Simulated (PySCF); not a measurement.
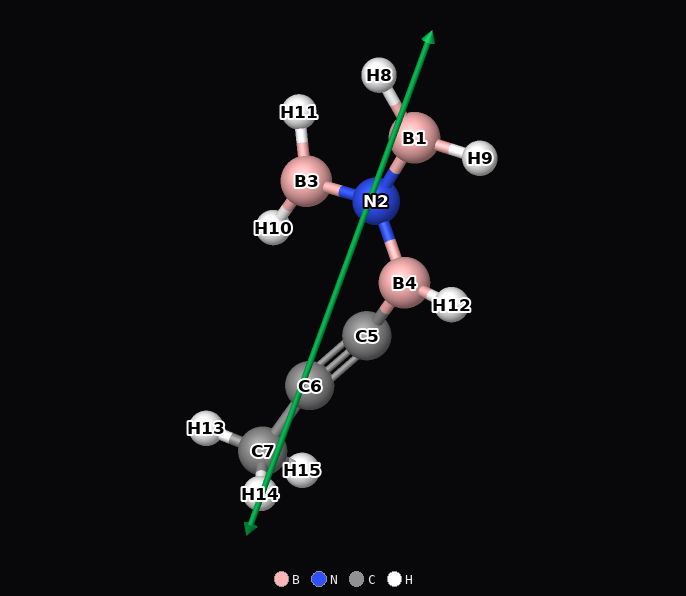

The double arrow shows the direction of the transition dipole to excited singlet state 3 (its length means nothing). Geometry: a distorted geometry made from a computed GFN2-xTB structure, not a minimum. Properties computed with TDDFT B3LYP/def2-SVPD, vertical, gas phase, core orbitals frozen in the response (PySCF 2.14.0).

How is the transition polarised?

Answer. Close to the long direction B1···C7.

Give its energy, strength and character.

Answer. 4.74 eV (262 nm), oscillator strength 0.095, mainly HOMO−1 → LUMO (weight 0.71); transition dipole 2.30 D.

The TDDFT B3LYP/def2-SVPD run behind this (15 atoms in its input) took 22 s (wall time) on one thread (processor not recorded).
